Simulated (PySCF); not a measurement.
**C4H8NO2Si (doublet): density, localisation and related maps**

```xyz
16

C     2.3217   -0.3778    0.7251
N     1.1086   -0.1864    0.4997
C     0.6404   -0.0437   -0.8546
O    -0.2246   -1.0819   -1.1754
C    -1.2655   -1.3302   -0.2274
Si   -2.1649    0.3043    0.1996
C    -0.8328    1.6538   -0.0610
O     0.1089    1.2247   -1.0474
H     2.6387   -0.4805    1.7534
H     3.0871   -0.4494   -0.0530
H     1.4547   -0.1193   -1.5997
H    -0.8332   -1.7827    0.6754
H    -1.8944   -2.0791   -0.7104
H    -2.6330    0.2945    1.5896
H    -1.2159    2.5985   -0.4492
H    -0.3032    1.8640    0.8784
```

Geometry: GFN2-xTB.

The calculation used UKS B3LYP, pcH-1 on C H N O Si, non-relativistic, mean-field spin-orbit, GIAO (PySCF 2.14.0, density-fitted response routines).

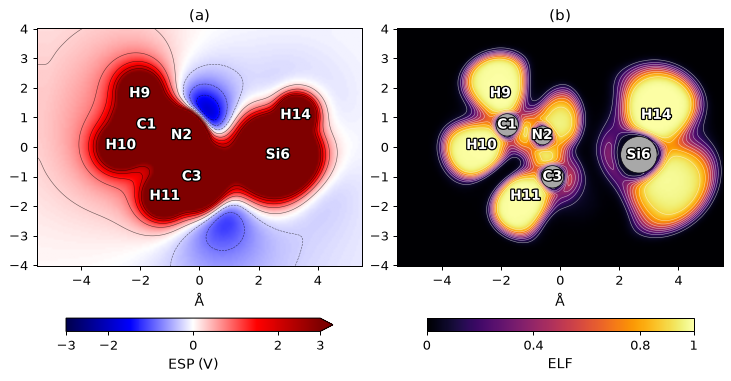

Figure 1. (a) electrostatic potential; (b) ELF on the plane of atoms C1, N2 and C3. Grey discs cover the atomic cores in the ELF map.

Describe what can be read from this map.

- Atoms in the plane: C, N, Si and H.
- C–N (1.25 Å): the ELF peaks at about 0.90 between the atoms: a multiple bond.
- C–H (1.08 Å): the ELF climbs to about 1 towards the hydrogen, as it does in any bond to H: a covalent bond by its length.
- C–N (1.44 Å): the ELF peaks at about 0.95 between the atoms, as expected for a shared electron pair.
- Si–H (1.47 Å): the ELF climbs to about 1 towards the hydrogen.
- The ELF also peaks beside Si6 and N2, away from the bonds: non-bonding electrons, paired or unpaired.
- In this plane, outside the dense part of the molecule, the potential is most negative (−1.8 V) near N2.

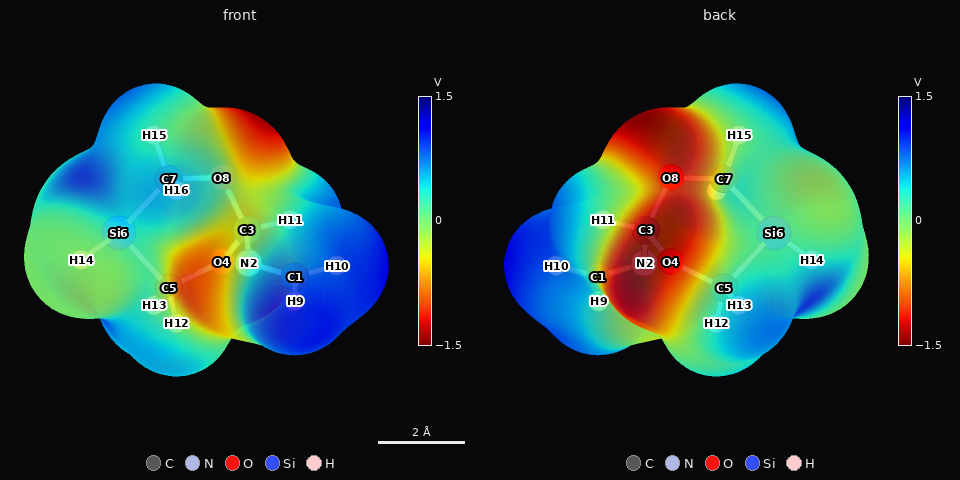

Figure 2. The electrostatic potential painted on the density surface at 0.002 e/bohr³, seen from the front and from behind; the colour scale runs from red (negative) to blue (positive).

Which sites attract a positive test charge, and which a negative one?

A positive charge is drawn to the negative regions and a negative charge to the positive ones. The most negative region (about −1.5 V) lies over O4 and O8, the most positive (about +1.2 V) over H9 and H10.

Cost: the PySCF run behind this (16 atoms in its input) needed 1.9 min of wall time on one thread of Arm Neoverse V2, with a peak memory of 0.97 GiB. The host was shared, so the time is rough.
